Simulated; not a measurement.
Si$_{48}$NC$_{48}$ (charge +1): single-point calculation (part 1 of 2)

System: Si$_{48}$NC$_{48}$ (defect cell, 97 atoms in the cell, total charge +1).
Method: DFT, r2SCAN, PAW, plane waves.

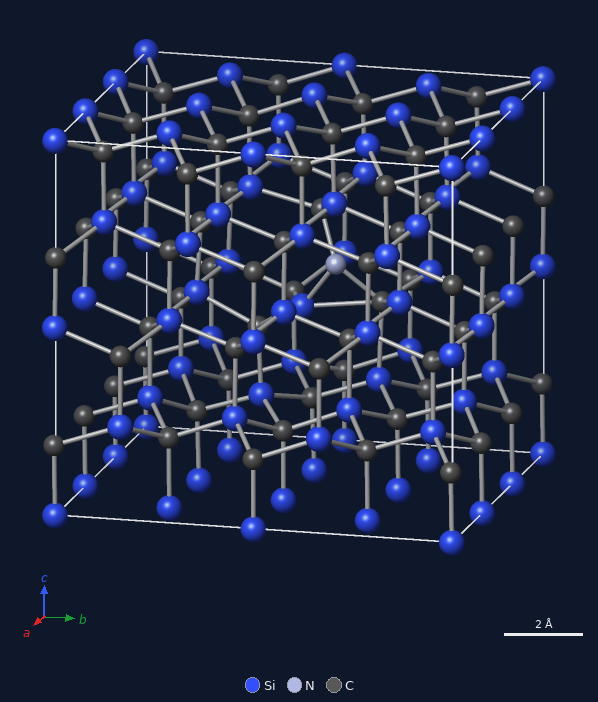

**Figure 1.** The structure (ball-and-stick view of the cell of the calculation, seen slightly off an axis). An atom can appear more than once, as a periodic image.

### Input
```yaml
crystal:
  lattice:
    - [9.234204, 0.000000, 0.000000]
    - [0.000000, 10.662740, 0.000000]
    - [0.000000, 0.000000, 10.075947]
  atoms:
    - { symbol: Si, position: [0.998102, 0.997533, 0.498537] }
    - { symbol: Si, position: [0.332926, 0.997168, 0.498323] }
    - { symbol: Si, position: [0.165112, 0.243482, 0.496179] }
    - { symbol: Si, position: [0.999470, 0.498246, 0.498683] }
    - { symbol: Si, position: [0.668452, 0.997174, 0.498498] }
    - { symbol: Si, position: [0.502606, 0.241121, 0.494564] }
    - { symbol: Si, position: [0.158217, 0.751603, 0.503787] }
    - { symbol: Si, position: [0.833110, 0.248058, 0.497166] }
    - { symbol: Si, position: [0.663073, 0.497424, 0.498141] }
    - { symbol: Si, position: [0.503705, 0.752470, 0.504476] }
    - { symbol: Si, position: [0.830841, 0.747160, 0.499736] }
    - { symbol: Si, position: [0.998900, 0.162285, 0.246505] }
    - { symbol: Si, position: [0.332978, 0.162482, 0.244981] }
    - { symbol: Si, position: [0.158816, 0.408214, 0.239696] }
    - { symbol: Si, position: [0.998384, 0.663173, 0.250224] }
    - { symbol: Si, position: [0.667232, 0.161699, 0.245979] }
    - { symbol: Si, position: [0.509965, 0.405618, 0.234832] }
    - { symbol: Si, position: [0.333404, 0.661208, 0.251690] }
    - { symbol: Si, position: [0.166187, 0.913995, 0.249758] }
    - { symbol: Si, position: [0.833158, 0.413010, 0.248972] }
    - { symbol: Si, position: [0.666532, 0.663184, 0.249786] }
    - { symbol: Si, position: [0.499673, 0.914317, 0.250157] }
    - { symbol: Si, position: [0.832857, 0.912850, 0.248288] }
    - { symbol: Si, position: [0.165871, 0.082970, 0.746992] }
    - { symbol: Si, position: [0.998621, 0.332933, 0.746795] }
    - { symbol: Si, position: [0.498527, 0.082860, 0.746116] }
    - { symbol: Si, position: [0.331764, 0.337610, 0.741507] }
    - { symbol: Si, position: [0.158976, 0.587656, 0.754833] }
    - { symbol: Si, position: [0.997094, 0.834415, 0.750987] }
    - { symbol: Si, position: [0.832452, 0.083785, 0.748209] }
    - { symbol: Si, position: [0.665681, 0.332908, 0.746527] }
    - { symbol: Si, position: [0.502251, 0.588013, 0.754901] }
    - { symbol: Si, position: [0.332105, 0.833912, 0.750831] }
    - { symbol: Si, position: [0.830736, 0.582569, 0.746831] }
    - { symbol: Si, position: [0.666532, 0.835082, 0.751480] }
    - { symbol: Si, position: [0.999355, 0.998582, 0.998221] }
    - { symbol: Si, position: [0.332664, 0.998049, 0.997636] }
    - { symbol: Si, position: [0.166127, 0.247757, 0.993381] }
    - { symbol: Si, position: [0.997663, 0.497986, 0.997505] }
    - { symbol: Si, position: [0.666129, 0.998463, 0.998023] }
    - { symbol: Si, position: [0.499490, 0.246593, 0.991646] }
    - { symbol: Si, position: [0.333770, 0.498967, 0.997755] }
    - { symbol: Si, position: [0.166228, 0.748569, 0.001890] }
    - { symbol: Si, position: [0.832683, 0.248221, 0.996914] }
    - { symbol: Si, position: [0.668704, 0.498387, 0.996741] }
    - { symbol: Si, position: [0.499307, 0.748862, 0.002056] }
    - { symbol: Si, position: [0.832694, 0.747891, 0.999359] }
    - { symbol: Si, position: [0.340069, 0.469637, 0.435145] }
    - { symbol: N, position: [0.376424, 0.562895, 0.562075] }
    - { symbol: C, position: [0.999638, 0.995925, 0.185436] }
    - { symbol: C, position: [0.332850, 0.995949, 0.185367] }
    - { symbol: C, position: [0.165913, 0.244082, 0.180398] }
    - { symbol: C, position: [0.997527, 0.497408, 0.184288] }
    - { symbol: C, position: [0.666326, 0.995623, 0.185148] }
    - { symbol: C, position: [0.500185, 0.241800, 0.177381] }
    - { symbol: C, position: [0.333922, 0.492730, 0.190902] }
    - { symbol: C, position: [0.167439, 0.745373, 0.191597] }
    - { symbol: C, position: [0.833038, 0.247017, 0.184590] }
    - { symbol: C, position: [0.670070, 0.497692, 0.182617] }
    - { symbol: C, position: [0.498141, 0.746068, 0.191303] }
    - { symbol: C, position: [0.832811, 0.746083, 0.186619] }
    - { symbol: C, position: [0.998318, 0.000085, 0.685879] }
    - { symbol: C, position: [0.331840, 0.999459, 0.685017] }
    - { symbol: C, position: [0.165655, 0.250411, 0.682792] }
    - { symbol: C, position: [0.998834, 0.499851, 0.685475] }
    - { symbol: C, position: [0.666576, 0.000513, 0.685695] }
    - { symbol: C, position: [0.498378, 0.250938, 0.681629] }
    - { symbol: C, position: [0.329440, 0.516225, 0.695341] }
    - { symbol: C, position: [0.162832, 0.752176, 0.689656] }
    - { symbol: C, position: [0.832319, 0.249667, 0.684338] }
    - { symbol: C, position: [0.662516, 0.499289, 0.685591] }
    - { symbol: C, position: [0.500835, 0.753748, 0.690880] }
    - { symbol: C, position: [0.831345, 0.749956, 0.687025] }
    - { symbol: C, position: [0.998559, 0.162981, 0.434580] }
    - { symbol: C, position: [0.332875, 0.163052, 0.433550] }
    - { symbol: C, position: [0.159441, 0.407739, 0.427281] }
    - { symbol: C, position: [0.997824, 0.663857, 0.437861] }
    - { symbol: C, position: [0.669287, 0.161455, 0.434165] }
    - { symbol: C, position: [0.515215, 0.399268, 0.417587] }
    - { symbol: C, position: [0.330143, 0.668700, 0.458768] }
    - { symbol: C, position: [0.165534, 0.914881, 0.437123] }
    - { symbol: C, position: [0.832924, 0.415279, 0.436975] }
    - { symbol: C, position: [0.663490, 0.663637, 0.437376] }
    - { symbol: C, position: [0.500864, 0.916121, 0.437412] }
    - { symbol: C, position: [0.833115, 0.912469, 0.436189] }
    - { symbol: C, position: [0.166263, 0.081153, 0.934453] }
    - { symbol: C, position: [0.999207, 0.331827, 0.934666] }
    - { symbol: C, position: [0.499068, 0.080317, 0.933211] }
    - { symbol: C, position: [0.332828, 0.334063, 0.931530] }
    - { symbol: C, position: [0.164991, 0.582313, 0.941305] }
    - { symbol: C, position: [0.999393, 0.831662, 0.938997] }
    - { symbol: C, position: [0.832768, 0.081763, 0.936141] }
    - { symbol: C, position: [0.666292, 0.331698, 0.934253] }
    - { symbol: C, position: [0.501953, 0.583085, 0.942059] }
    - { symbol: C, position: [0.332364, 0.831013, 0.938837] }
    - { symbol: C, position: [0.833364, 0.582157, 0.934283] }
    - { symbol: C, position: [0.666220, 0.831785, 0.939313] }
  symmetry: { detect: false }
kpoints:
  mp_grid: { grid: [1, 1, 1], shift: [0.25, 0.25, 0.25] }
hamiltonian:
  xc: r2scan
total_charge: 1
scf:
  occupations: { method: fermi_dirac, width: 0.01 }
output:
  forces: true
  eigenvalues: true
  populations: true
  charged_corrections: { epsilon: 9.7 }
  eigenstates: { kpoints: [[0.25, 0.25, 0.25]], e_range: [-6.0, 6.0], localisation: true }
```

Machine: 1 × NVIDIA H100 80GB HBM3, 4 threads of AMD EPYC, 65 GiB of memory available, shared host.

Command:
```bash
dft run in.yaml --threads 4 --pin off --max-ram 61750MiB --runs-dir r --events-out ev --progress --plain --backend cuda --devices 0, --max-vram 37GiB
```

### Log
```
Pseudopotentials: kind: paw
Functional definition: r2SCAN
  parameter k0 = 0.174
  parameter k1 = 0.065
  parameter a1 = 4.9479
  exchange = r2scan_x(k0 = k0, k1 = k1, a1 = a1)
  correlation = r2scan_c
Crystal: 97 atoms, lattice volume = 992.097 Å³
Basis set: ecut = 500 eV, 25207 PW (Γ), exchange–correlation on 288×320×300 points (64 copies of the dense FFT grid, shifted against one another)
Bands: 291, of which v1, the nominal top of the filled ones, is band 194 counted from 1 (193 counted from 0)
Symmetry: 1 space group operations
k-points: 1
Non-local potential: Si, projectors of the file, l = 0: 2, l = 1: 2, l = 2: 2
Non-local potential: N, projectors of the file, l = 0: 2, l = 1: 2, l = 2: 1
Non-local potential: C, projectors of the file, l = 0: 2, l = 1: 2, l = 2: 1
PAW form: soft (Blöchl's): semilocal exchange-correlation on the pseudo side does not see the compensation charge
PAW frozen core: Si, regenerated for the run's functional (the file was generated under x = pbe(κ = 0.804, μ = 0.2195149727645171), c = pbe(β = 0.06672455060314922))
PAW frozen core: N, regenerated for the run's functional (the file was generated under x = pbe(κ = 0.804, μ = 0.2195149727645171), c = pbe(β = 0.06672455060314922))
PAW frozen core: C, regenerated for the run's functional (the file was generated under x = pbe(κ = 0.804, μ = 0.2195149727645171), c = pbe(β = 0.06672455060314922))
PAW one-centre angular grid: Si, 302 points (default); XC on 160 Gauss nodes
PAW one-centre angular grid: N, 302 points (default); XC on 160 Gauss nodes
PAW one-centre angular grid: C, 302 points (default); XC on 239 of its mesh's 2573 points in the sphere
Initial density: superposition of atomic densities (neutral atoms scaled as one to the charged cell's electrons: chi_scale 0, normalization atom), corrected by the library's trained network
Initial wavefunctions: pseudopotential atomic-orbital guess
Functional: x = r2scan, c = r2scan; τ floored in thin density (d = 2e-4 eV/Å³)
SCF iter   1: F=—  HF=-43171.586192 eV  |F-HF|=—  |Δ(HF+E_count)|=         —  Δρ=7.20e-3  dr2=5.46e-1  dr2_τ=9.65e0  ethr=1.77e-3  ⟨swp⟩=6.0  Hψ=1345  notcnv=0  defer=51
preconditioner: auto → Resta (q_TF=auto, 2.333 Å⁻¹)  ε∞=4.3  [insulator: Δε(μ)=2.842 eV  Ē_g=12.811 eV  σ=0.010 eV  W_gap=1.00  n_scr=218 (ndim 8)  ℏωp=23.2 eV  f_vac=0.000  D(μ)=0.00/eV (n_scr^D=0)  ε∞_Penn≈4.3]
SCF iter   2: F=—  HF=-43173.699747 eV  |F-HF|=—  |Δ(HF+E_count)|=    2.11e0  Δρ=5.10e-3  dr2=1.92e-1  dr2_τ=3.25e-3  ethr=1.41e-4  ⟨swp⟩=3.0  Hψ=543  notcnv=0  defer=90
SCF iter   3: F=—  HF=-43173.678370 eV  |F-HF|=—  |Δ(HF+E_count)|=   2.14e-2  Δρ=8.11e-4  dr2=5.91e-3  dr2_τ=1.75e-3  ethr=4.95e-5  ⟨swp⟩=3.0  Hψ=403  notcnv=0  defer=90
SCF iter   4: F=—  HF=-43173.677243 eV  |F-HF|=—  |Δ(HF+E_count)|=   1.13e-3  Δρ=2.78e-4  dr2=6.35e-4  dr2_τ=1.70e-4  ethr=1.52e-6  ⟨swp⟩=2.0  Hψ=402  notcnv=0  defer=90
SCF iter   5: F=—  HF=-43173.679627 eV  |F-HF|=—  |Δ(HF+E_count)|=   2.38e-3  Δρ=9.12e-5  dr2=6.94e-5  dr2_τ=8.93e-6  ethr=1.64e-7  ⟨swp⟩=2.0  Hψ=395  notcnv=0  defer=90
SCF iter   6: F=—  HF=-43173.678724 eV  |F-HF|=—  |Δ(HF+E_count)|=   9.03e-4  Δρ=3.14e-5  dr2=9.81e-6  dr2_τ=8.77e-7  ethr=1.79e-8  ⟨swp⟩=2.0  Hψ=485  notcnv=0  defer=90
SCF iter   7: F=—  HF=-43173.678727 eV  |F-HF|=—  |Δ(HF+E_count)|=   3.11e-6  Δρ=6.79e-6  dr2=4.38e-7  dr2_τ=3.21e-8  ethr=2.53e-9  ⟨swp⟩=2.0  Hψ=395  notcnv=0  defer=90
SCF iter   8: F=-43173.678727 eV  HF=-43173.678727 eV  |F-HF|=7.71e-10  |Δ(HF+E_count)|=   2.17e-7  Δρ=1.33e-6  dr2=1.85e-8  dr2_τ=2.01e-9  ethr=2.58e-11  ⟨swp⟩=14.0  Hψ=1782  notcnv=0
SCF 1 converged in 8 iterations: F = -43173.678727 eV  dr2 = 1.85e-8
  greatest PAW one-centre occupation: 0.801 electrons in one spin orbital (limit 2), on the N atom at site 48 (counted from 0), in its partial waves of l = 0
NSCF: frozen V_eff on 1 k-points
SCF converged after 8 iterations
Free energy (F): -43173.678727 eV
Harris-Foulkes:  -43173.678727 eV  (|F-HF|=7.71e-10)
Internal energy: -43173.678727 eV  (E = F + TS)
E sigma→0 (E₀):  -43173.678727 eV
Fermi energy:    10.853591 eV
--- Per-component energies (eV) ---
  E_band       = 1243.725534
  E_kinetic    = 6660.106520
  E_local      = -5296.895274  (includes V_loc(G=0)·N_el)
  E_nonlocal   = 2462.006613
  E_hartree    = 1687.508395
  E_xc         = -4918.192851
  E_vxc        = -5770.739582  (∫ρ·V_xc dr)
  E_paw        = -29902.372329  (= ΣΔE_a)
  E_vpaw       = -457.964899  (= ΣTr[D̂ρ^β])
  E_aug_tail   = 0.000414  (compensation charges beyond the density's cutoff)
  E_vtau       = 272.195164  (kinetic-family band-sum trace: ∫τ·v_τ [+ j·A + Jᵃ·Aᵃ] dr)
  E_ewald      = -13860.952729
  E_core_change = -4.887487  (= ΣΔE_core)
  E_smearing   = -0.000000  (= −TS)
  E_closure    = 0.000000  (closes the sum)
  E_deformation_potential = 18.203490  (in the stress; not in F)
  Σ components = -43173.678727   (vs F -43173.678727, Δ=0.00e0)
```
